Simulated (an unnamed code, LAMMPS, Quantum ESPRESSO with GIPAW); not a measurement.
# Melt-quench, DFT and GIPAW on a model aluminate glass, part 2 of 3

LAMMPS, the unnamed code and Quantum ESPRESSO with GIPAW; PBE.

So far: Making the glass; Relaxing the model.

### 3. Field gradients

Nuclei with spin above ½ feel the field gradient, which sets the width and offset of their lines. It is a ground-state property, so one SCF run gives it.

This step: DFT, PBE, plane waves, PAW, scalar-relativistic, field gradients; PAW set soft_1, on the relaxed atoms.

The input, input.yaml:

```yaml
crystal:
  lattice:
    - [7.45257118, -0.05153204, 0.12288545]
    - [-0.05153204, 7.36199595, -0.01895035]
    - [0.12288545, -0.01895035, 7.46772021]
  atoms:
    - { symbol: Al, position: [0.54283742, 0.66865392, 0.81670412] }
    - { symbol: Al, position: [0.36947873, 0.35190051, 0.93476622] }
[... 20 atom lines left out ...]
    - { symbol: O, position: [0.46059361, 0.73012598, 0.60339607] }
    - { symbol: O, position: [0.54360637, 0.87763838, 0.94802505] }
    - { symbol: O, position: [0.05725907, 0.87358258, -0.00041278] }
    - { symbol: O, position: [0.54153751, 0.40283203, 0.77246745] }
    - { symbol: O, position: [0.83740769, 0.10739964, 0.78300789] }
    - { symbol: O, position: [0.137194, 0.59884452, 0.3042824] }
  symmetry: { detect: false }
kpoints:
  mp_grid: { grid: [2, 2, 2] }
scf:
  occupations: { method: fixed }
hamiltonian:
  xc: pbe
  pseudopotentials: { kind: paw, frozen_core: stored, paw: { folder: soft_1 } }
output:
  forces: true
  stress: true
  efg: { quadrupole_moments_barn: { Al: 0.1466, Ba: 0.236, O: -0.02558 } }
  write_density: true
  write_potential: true
  elf: true
  volumetric_format: npy
```

Run with:

```sh
$ dft run input.yaml --threads 8 --pin off --max-ram 14336MiB --backend cpu --events-out ev --progress --plain --runs-dir out
```

What it wrote:

```text
[... set-up, SCF cycles and energies left out ...]
--- PAW observables at the nuclei: V_zz in 10²¹ V/m², potentials from the cell's mean, atoms counted from 1 ---
  atom   1  Al V_zz =    +1.407592   η = 0.7542   by run symmetry: not_imposed   C_q = +4.9896 MHz
            electrostatic potential = -1229.446121 V   contact ρ = none
  atom   2  Al V_zz =    +2.686733   η = 0.0242   by run symmetry: not_imposed   C_q = +9.5239 MHz
            electrostatic potential = -1230.167499 V   contact ρ = none
  atom   3  Al V_zz =    -1.042929   η = 0.9614   by run symmetry: not_imposed   C_q = -3.6969 MHz
            electrostatic potential = -1229.734008 V   contact ρ = none
  atom   4  Al V_zz =    -2.162791   η = 0.6524   by run symmetry: not_imposed   C_q = -7.6666 MHz
            electrostatic potential = -1229.167500 V   contact ρ = none
  atom   5  Al V_zz =    +1.492902   η = 0.3097   by run symmetry: not_imposed   C_q = +5.2920 MHz
            electrostatic potential = -1230.269486 V   contact ρ = none
  atom   6  Al V_zz =    -2.496374   η = 0.6455   by run symmetry: not_imposed   C_q = -8.8491 MHz
            electrostatic potential = -1229.719713 V   contact ρ = none
  atom   7  Al V_zz =    +2.612629   η = 0.6235   by run symmetry: not_imposed   C_q = +9.2612 MHz
            electrostatic potential = -1230.365994 V   contact ρ = none
  atom   8  Al V_zz =    +2.078725   η = 0.9580   by run symmetry: not_imposed   C_q = +7.3686 MHz
            electrostatic potential = -1229.872693 V   contact ρ = none
  atom   9  Ba V_zz =   -19.242389   η = 0.6889   by run symmetry: not_imposed   C_q = -109.8058 MHz
            electrostatic potential = -9623.390491 V   contact ρ = none
  atom  10  Ba V_zz =   -18.734844   η = 0.1450   by run symmetry: not_imposed   C_q = -106.9095 MHz
            electrostatic potential = -9623.244317 V   contact ρ = none
  atom  11  Ba V_zz =    +8.191482   η = 0.4357   by run symmetry: not_imposed   C_q = +46.7443 MHz
            electrostatic potential = -9622.950328 V   contact ρ = none
  atom  12  Ba V_zz =   -14.528792   η = 0.7025   by run symmetry: not_imposed   C_q = -82.9079 MHz
            electrostatic potential = -9623.581953 V   contact ρ = none
  atom  13  O  V_zz =    +1.588109   η = 0.8616   by run symmetry: not_imposed   C_q = -0.9823 MHz
            electrostatic potential = -624.396735 V   contact ρ = none
  atom  14  O  V_zz =    +3.734170   η = 0.2008   by run symmetry: not_imposed   C_q = -2.3097 MHz
            electrostatic potential = -623.154153 V   contact ρ = none
  atom  15  O  V_zz =    +3.362911   η = 0.5212   by run symmetry: not_imposed   C_q = -2.0800 MHz
            electrostatic potential = -623.427212 V   contact ρ = none
  atom  16  O  V_zz =    -3.197660   η = 0.7926   by run symmetry: not_imposed   C_q = +1.9778 MHz
            electrostatic potential = -624.012315 V   contact ρ = none
  atom  17  O  V_zz =    -4.539535   η = 0.8305   by run symmetry: not_imposed   C_q = +2.8078 MHz
            electrostatic potential = -622.637028 V   contact ρ = none
  atom  18  O  V_zz =    +2.883483   η = 0.3333   by run symmetry: not_imposed   C_q = -1.7835 MHz
            electrostatic potential = -624.655723 V   contact ρ = none
  atom  19  O  V_zz =    +3.427444   η = 0.6935   by run symmetry: not_imposed   C_q = -2.1199 MHz
            electrostatic potential = -622.769650 V   contact ρ = none
  atom  20  O  V_zz =    +3.649288   η = 0.7142   by run symmetry: not_imposed   C_q = -2.2572 MHz
            electrostatic potential = -623.311570 V   contact ρ = none
  atom  21  O  V_zz =    +4.556900   η = 0.1774   by run symmetry: not_imposed   C_q = -2.8185 MHz
            electrostatic potential = -623.614444 V   contact ρ = none
  atom  22  O  V_zz =    -2.999335   η = 0.3605   by run symmetry: not_imposed   C_q = +1.8552 MHz
            electrostatic potential = -624.058145 V   contact ρ = none
  atom  23  O  V_zz =    +3.855045   η = 0.6264   by run symmetry: not_imposed   C_q = -2.3844 MHz
            electrostatic potential = -623.533289 V   contact ρ = none
  atom  24  O  V_zz =    -4.679725   η = 0.6025   by run symmetry: not_imposed   C_q = +2.8945 MHz
            electrostatic potential = -623.951495 V   contact ρ = none
  atom  25  O  V_zz =    -6.370411   η = 0.6012   by run symmetry: not_imposed   C_q = +3.9402 MHz
            electrostatic potential = -622.681261 V   contact ρ = none
  atom  26  O  V_zz =    -3.503260   η = 0.8736   by run symmetry: not_imposed   C_q = +2.1668 MHz
            electrostatic potential = -622.968470 V   contact ρ = none
  atom  27  O  V_zz =    +5.432059   η = 0.3634   by run symmetry: not_imposed   C_q = -3.3598 MHz
            electrostatic potential = -623.712709 V   contact ρ = none
  atom  28  O  V_zz =    +3.284468   η = 0.7652   by run symmetry: not_imposed   C_q = -2.0315 MHz
            electrostatic potential = -624.214340 V   contact ρ = none
--- Band table (eV; the first three rows and the last of 8) ---
[...]
```

Elapsed: 6.2 s, on 8 threads of Arm Neoverse V1, shared host; peak memory 1.8 GiB; 46 s of CPU time.

The largest coupling is 109.8 MHz, on Ba9 (Ba[5]).

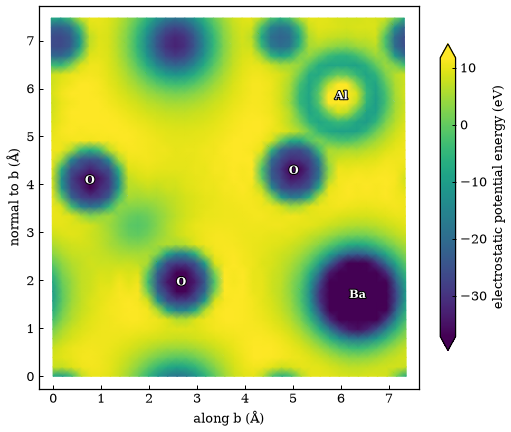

Electrostatic potential energy in the bc plane at fractional x = 0.815, with atoms of Al and Ba and O within 0.2 Å of it. With pseudopotentials it is smooth inside the atoms' cores, unlike the true potential. The map starts off the cell's origin, so that atoms lie inside it.

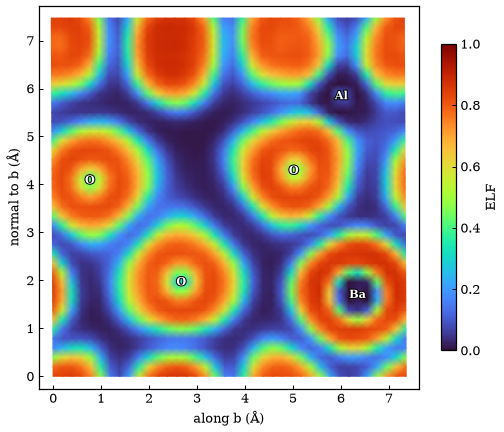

ELF in the bc plane at fractional x = 0.815, with atoms of Al and Ba and O within 0.2 Å of it. It is the smooth field of the valence electrons, not physical close to the nuclei. The map starts off the cell's origin, so that atoms lie inside it.

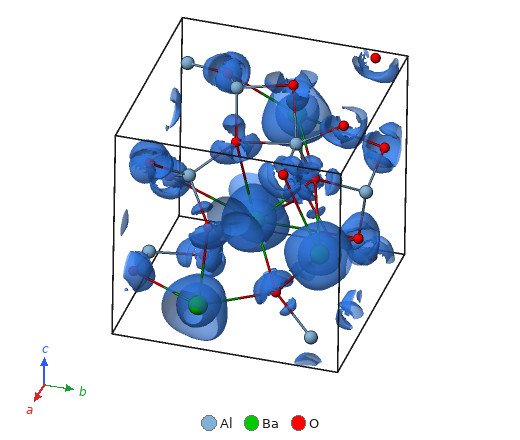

Surface of ELF = 0.82. Bonds to atoms that aren't drawn are left out.

### 4. Ground state in pw.x

gipaw.x reads the ground state of pw.x, so the SCF is repeated there with files that carry the core reconstruction and a tight threshold.

A patched development version of Quantum ESPRESSO. The PAW files were made with ld1.x from the pslibrary 1.0.0 recipes, with GIPAW reconstruction switched on.

The input, run_scf.py:

```
from ase import Atoms
from ase.calculators.espresso import Espresso, EspressoProfile

atoms = Atoms(
    ['Al', 'Al', 'Al', 'Al', 'Al', 'Al', 'Al', 'Al', 'Ba', 'Ba', 'Ba', 'Ba', 'O', 'O', 'O', 'O', 'O', 'O', 'O', 'O', 'O', 'O', 'O', 'O', 'O', 'O', 'O', 'O'],
    cell=[
        [7.45257118, -0.05153204, 0.12288545],
        [-0.05153204, 7.36199595, -0.01895035],
        [0.12288545, -0.01895035, 7.46772021],
    ],
    scaled_positions=[
        [0.54283742, 0.66865392, 0.81670412],
        [0.36947873, 0.35190051, 0.93476622],
        [0.06183159, 0.04454552, 0.81640034],
        [0.21663401, 0.74558134, 0.13302110],
        [0.68707517, 0.23834807, 0.65909461],
        [0.79397898, 0.82041968, 1.01909144],
        [0.52387925, 0.02065242, 0.13558072],
        [0.36633649, 0.93054111, 0.51887982],
        [0.91588518, 0.35389413, 0.16376730],
        [0.82482882, 0.86220624, 0.46377295],
        [0.06904970, 0.53564906, 0.65709868],
        [0.49353344, 0.47957061, 0.36388096],
        [0.81479748, 0.36471220, 0.49897074],
        [0.16845119, 0.25389275, 0.86799918],
        [0.45107424, 0.24233514, 0.11734165],
        [0.75662761, 0.01975075, 0.17623802],
        [0.35719156, 0.89762449, 0.27215910],
        [0.74558430, 0.64808899, 0.18495919],
        [0.33271205, 0.59175064, 0.97231856],
        [0.14787900, 0.94620707, 0.61521256],
        [0.52849516, 0.10564156, 0.53628603],
        [0.79061738, 0.68483367, 0.81012462],
        [0.46059361, 0.73012598, 0.60339607],
        [0.54360637, 0.87763838, 0.94802505],
        [0.05725907, 0.87358258, -0.00041278],
        [0.54153751, 0.40283203, 0.77246745],
        [0.83740769, 0.10739964, 0.78300789],
        [0.13719400, 0.59884452, 0.30428240],
    ],
    pbc=True,
)
atoms.calc = Espresso(
    profile=EspressoProfile(command='mpirun -np 8 pw.x -nk 2', pseudo_dir='./'),
    pseudopotentials={
        'Al': 'Al.pbe-n-kjpaw_psl.1.0.0-gipaw.UPF',
        'Ba': 'Ba.pbe-spn-kjpaw_psl.1.0.0-gipaw.UPF',
        'O': 'O.pbe-n-kjpaw_psl.1.0.0-gipaw.UPF',
    },
    input_data={
        'control': {'calculation': 'scf', 'prefix': 'x', 'outdir': './tmp/'},
        'system': {'ecutwfc': 50, 'ecutrho': 330, 'nbnd': 80, 'nosym': True},
        'electrons': {'conv_thr': 1.0e-09, 'mixing_beta': 0.7, 'electron_maxstep': 100},
    },
    kpts=(2, 2, 2),
    koffset=(1, 1, 1),
)
print('energy', atoms.get_potential_energy(), 'eV')
```

Run with:

```sh
$ python run_scf.py
```

What it wrote:

```text
Warning: card &CELL ignored
Warning: card &FCP ignored
Warning: card &RISM ignored
[...]
as large as its charge; the limit is 4.5
     Functions over the limit replaced by smooth ones with the moment of the charge, as mend_augmentation asks: 4
     This moves results (see INPUT_PW). Waves and levels in the save fit builds from 8.0dev_s219 on

     bravais-lattice index     =            0
     lattice parameter (alat)  =      14.0856  a.u.
     unit-cell volume          =    2764.0435 (a.u.)^3
     number of atoms/cell      =           28
     number of atomic types    =            3
     number of electrons       =       160.00
     number of Kohn-Sham states=           80
     kinetic-energy cutoff     =      50.0000  Ry
     charge density cutoff     =     330.0000  Ry
     scf convergence threshold =      1.0E-09
     mixing beta               =       0.7000
     number of iterations used =            8  plain     mixing
     Exchange-correlation= SLA-PW-PBX-PBC
                           (   1   4   3   4   0   0   0)
[...]
Al                3.00    26.98154     Al( 1.00)
     Ba               10.00   137.32700     Ba( 1.00)
     O                 6.00    15.99900     O ( 1.00)

     No symmetry found
[...]
number of k points=     4
[...]
Dense  grid:   279819 G-vectors     FFT dimensions: (  81,  81,  81)

     Smooth grid:   131989 G-vectors     FFT dimensions: (  64,  64,  64)

     Check: negative core charge=   -0.000002

     Initial potential from superposition of free atoms

     starting charge     159.9137, renormalised to     160.0000
     Starting wfcs are  116 randomized atomic wfcs

     Self-consistent Calculation

     iteration #  1     ecut=    50.00 Ry     beta= 0.70
     Davidson diagonalization with overlap
     ethr =  1.00E-02,  avg # of iterations =  1.0

     total energy              =   -2724.50076231 Ry
     estimated scf accuracy    <      10.20571051 Ry

     iteration #  2     ecut=    50.00 Ry     beta= 0.70
     Davidson diagonalization with overlap
     ethr =  6.38E-03,  avg # of iterations =  7.0

     total energy              =   -2728.95040881 Ry
     estimated scf accuracy    <      11.88355957 Ry

     iteration #  3     ecut=    50.00 Ry     beta= 0.70
     Davidson diagonalization with overlap
     ethr =  6.38E-03,  avg # of iterations =  2.0

     total energy              =   -2728.12087002 Ry
     estimated scf accuracy    <       2.89858396 Ry

     iteration #  4     ecut=    50.00 Ry     beta= 0.70
     Davidson diagonalization with overlap
     ethr =  1.81E-03,  avg # of iterations =  7.8

     total energy              =   -2732.37474265 Ry
     estimated scf accuracy    <       3.95507229 Ry

     iteration #  5     ecut=    50.00 Ry     beta= 0.70
     Davidson diagonalization with overlap
     ethr =  1.81E-03,  avg # of iterations =  1.0

     total energy              =   -2732.29906395 Ry
     estimated scf accuracy    <       4.55349378 Ry

     iteration #  6     ecut=    50.00 Ry     beta= 0.70
     Davidson diagonalization with overlap
     ethr =  1.81E-03,  avg # of iterations =  1.0

     total energy              =   -2732.28844714 Ry
     estimated scf accuracy    <       4.48921966 Ry

[...]
total energy              =   -2730.95655967 Ry
[...]
iteration # 38     ecut=    50.00 Ry     beta= 0.70
     Davidson diagonalization with overlap
     ethr =  1.82E-11,  avg # of iterations =  1.0

     total energy              =   -2730.95655967 Ry
     estimated scf accuracy    <       0.00000002 Ry

     iteration # 39     ecut=    50.00 Ry     beta= 0.70
     Davidson diagonalization with overlap
     ethr =  1.16E-11,  avg # of iterations =  2.0

     total energy              =   -2730.95655967 Ry
     estimated scf accuracy    <          3.8E-09 Ry

     iteration # 40     ecut=    50.00 Ry     beta= 0.70
     Davidson diagonalization with overlap
     ethr =  2.35E-12,  avg # of iterations =  4.8

     End of self-consistent calculation
     [one-electron energies left out]

!    total energy              =   -2730.95655967 Ry
     total all-electron energy =    -71382.020880 Ry
     estimated scf accuracy    <          3.8E-10 Ry

     The total energy is the sum of the following terms:
     one-electron contribution =    -227.09683465 Ry
     hartree contribution      =     216.02153052 Ry
     xc contribution           =    -223.98434371 Ry
     ewald contribution        =    -565.37216981 Ry
     one-center paw contrib.   =   -1930.52474203 Ry

     convergence has been achieved in  40 iterations
[...]
JOB DONE.
```

(Part 2 of 3 ends here.)

[Banner, clock, file and message-heading lines were taken out of the pw.x and gipaw.x logs.]

[Logs are printed without paths, hosts, clocks, repeated set-up lines and the standing remarks that a program may print on its own settings, such as how far it seeks lower states.]

[Hosts, paths, dates, database ids (printed as entryN), source tags and the programs' standing remarks are cut or masked in the printed files.]

[Where a shifted k mesh is named, it is that of the shielding runs; field gradients and relaxations by the unnamed code can have run on the unshifted mesh.]

[This study's Quantum ESPRESSO runs used a patched development version (8.0dev).]
